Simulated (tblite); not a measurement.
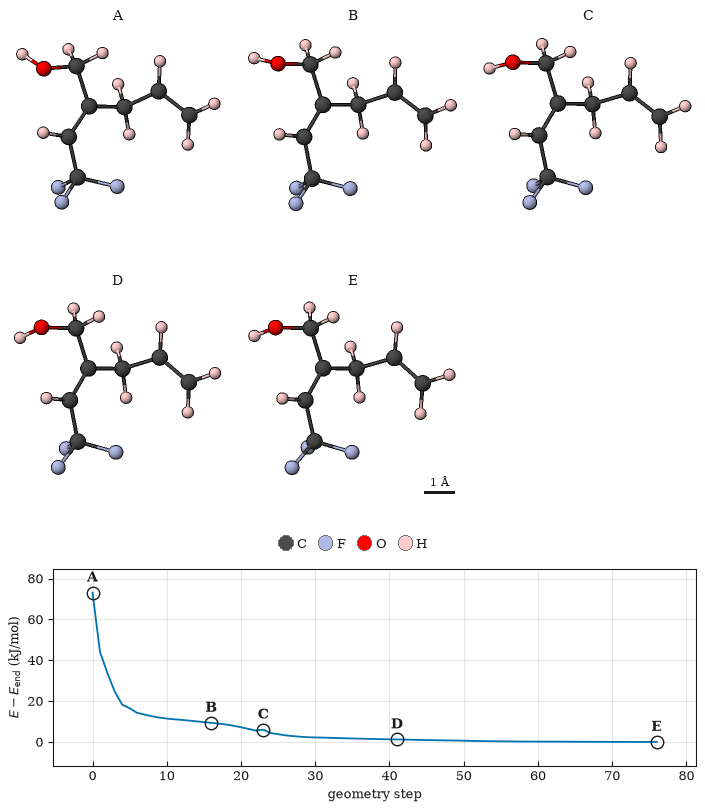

Frames of a relaxation of C7H9F3O, marked on the history of the run. Style: ball-and-stick. Shown at a tilt.

Theory: GFN2-xTB geometry optimisation, gas phase in tblite 0.8.0. 

Q: What happens along the run?

A: The largest move after the best rigid fit is that of an H atom, 0.60 Å. Largest moves by element: H 0.60 Å, F 0.53 Å, O 0.25 Å, C 0.18 Å. Some distances before and after: C–F 1.397 → 1.340 Å, H–O 1.009 → 0.964 Å, C–H 1.136 → 1.093 Å, C–F 1.380 → 1.347 Å. Among the angles between lasting bonds that change: F–C–F 114.1° → 105.5°, O–C–H 113.4° → 105.4°, C–C–H 123.2° → 115.6°. Groups turn about C–O by about 55°, C–C by about 25°. Over 76 geometry steps the energy falls by 73.1 kJ/mol. From step 0 to 16: O and H atoms move most (0.18 Å), energy −63.8 kJ/mol. From step 16 to 23: an H atom moves most (0.36 Å), energy −3.33 kJ/mol. From step 23 to 41: an H atom moves most (0.15 Å), energy −4.79 kJ/mol. From step 41 to 76: an F atom moves most (0.24 Å), energy −1.22 kJ/mol.

Timing: the GFN2-xTB geometry optimisation behind this (20 atoms in its input) took 0.55 s on one thread of Arm Neoverse V2, with a peak memory of 0.18 GiB. The host was shared with other jobs.
